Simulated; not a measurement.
**CH6FNO2Si (SMILES CO[Si](N)(O)F): density, localisation and related maps**

| atom | x (Å) | y (Å) | z (Å) |
| --- | --- | --- | --- |
| C | -0.1241 | 1.6941 | 1.1103 |
| O | 0.3094 | 0.3677 | 0.8919 |
| Si | 0.1683 | -0.4424 | -0.5023 |
| N | 0.5902 | -2.0748 | -0.3802 |
| O | -1.3698 | -0.2283 | -0.9984 |
| F | 1.1732 | 0.1705 | -1.5790 |
| H | 0.5008 | 2.4060 | 0.5621 |
| H | -0.0396 | 1.9060 | 2.1772 |
| H | -1.1654 | 1.8268 | 0.8037 |
| H | 1.5520 | -2.3495 | -0.4940 |
| H | 0.1067 | -2.6804 | 0.2620 |
| H | -1.6248 | -0.6507 | -1.8195 |

Geometry: PBE0-D4/def2-TZVP.

All numbers below come from RKS PBE0-D4/def2-TZVPP.

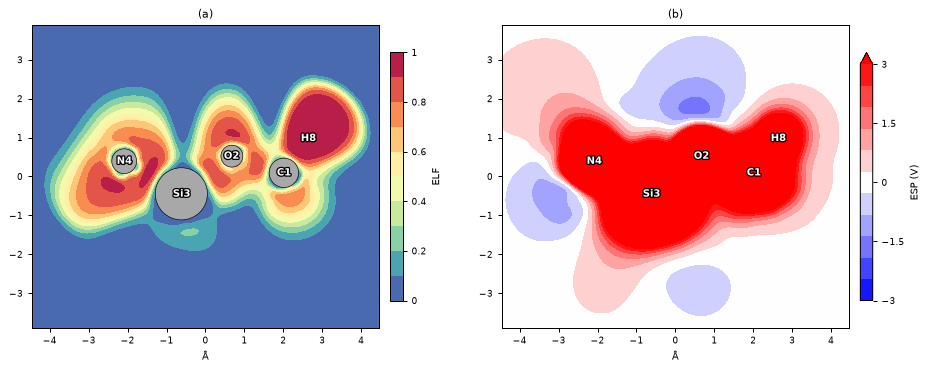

Figure 1. (a) electron localisation function; (b) molecular electrostatic potential on the plane of atoms O2, Si3 and N4. Grey discs cover the atomic cores in the ELF map.

Q: What do the fields say about this system?

A:
- The plane passes through C, O, Si, N and H nuclei.
- C–O (1.41 Å): the ELF peaks at about 0.90 between the atoms; a polar covalent bond.
- Si–O (1.62 Å): the ELF peaks at about 0.85 between the atoms: a short, strongly polar bond.
- Si–N (1.69 Å): the ELF peaks at about 0.90 between the atoms, as expected for a shared but strongly polarised pair.
- C–H (1.09 Å): the ELF climbs to about 1 towards the hydrogen, as it does in any bond to H: a covalent bond by its length.
- The ELF also peaks beside N4 and O2, away from the bonds: lone-pair regions.
- In this plane, outside the dense part of the molecule, the potential is most negative (−1.6 V) near O2.

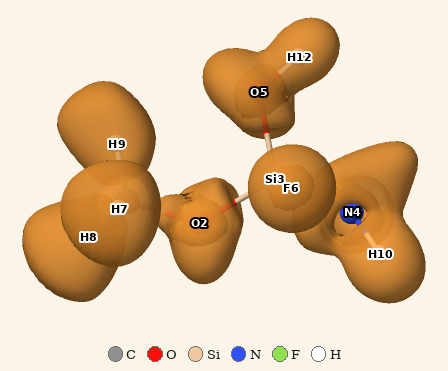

Figure 2. Isosurface of the ELF at 0.75 (orange), seen at a tilt. Core shells and regions of very low density are left out.

Q: Identify the bonds, lone pairs and shells in this picture.

A: The ELF exceeds this value in three regions around hydrogen nuclei, one region on O in which the atom's valence shell and bonds are merged, one region wrapped around F (its lone pairs, merged into a ring or cap), one joined region spread over several atoms (H, N), in which their bonds and any lone pairs are merged and one joined region spread over several atoms (H, O), in which their bonds and any lone pairs are merged. Along the contacts the grid gives the following. Si–F (1.60 Å): the ELF peaks at about 0.85 in the valence shell of F, 0.6 Å from its nucleus, and is about 0.50 at the midpoint.

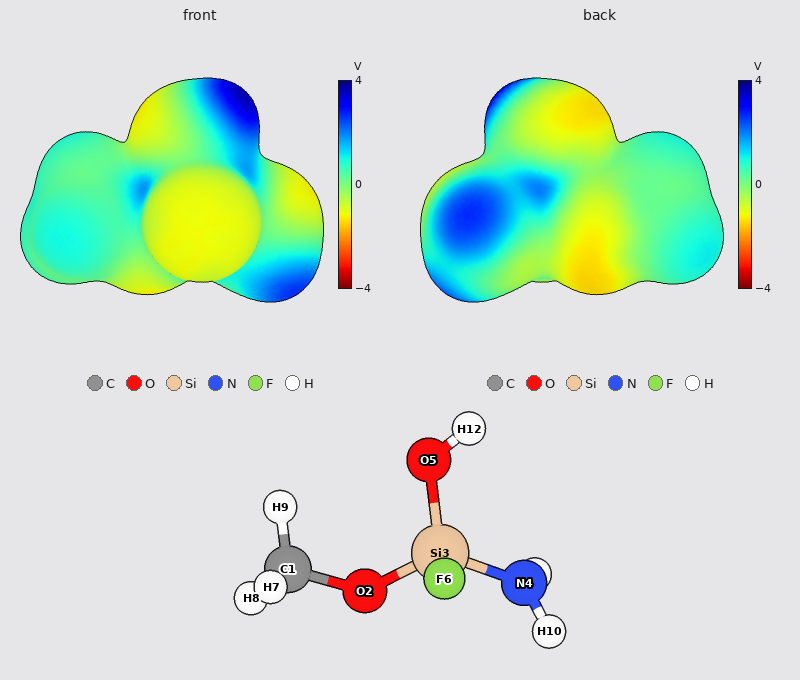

Figure 3. The molecular electrostatic potential painted on the density surface at 0.004 e/bohr³, seen from the front and from behind; red is negative and blue positive. The bare structure is drawn below in the same view.

Q: Which sites attract a positive test charge, and which a negative one?

A: A positive charge is drawn to the negative regions and a negative charge to the positive ones. The most negative region (about −1.4 V, or −32 kcal/mol for a unit charge) lies over O2 and O5, the most positive (about +3.5 V, or +81 kcal/mol for a unit charge) over H12.

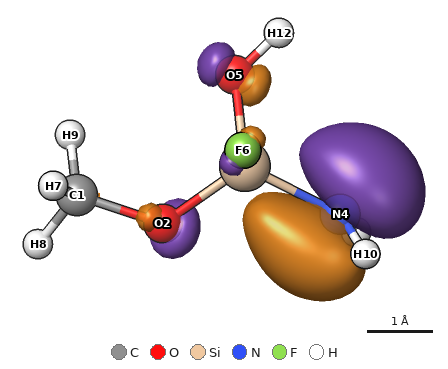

Figure 4. The HOMO at ±0.15 Å⁻³ᐟ² (orange and purple are the two phases), seen across its widest extent.

Q: What is the character of this orbital?

A: Its weight (Hirshfeld) is mainly on N4 (about 70 %); largely a lone pair of N4. Its energy is −7.97 eV.

Timing: the PBE0-D4/def2-TZVPP single point behind this (12 atoms in its input) took 3.6 s of wall time on 4 threads of Intel Xeon Platinum 8259CL. The command was `dft run in.yaml --threads 4 --pin off --events-out ev --progress --plain --max-ram 10444MiB`. The host was shared, and the program was a development build.
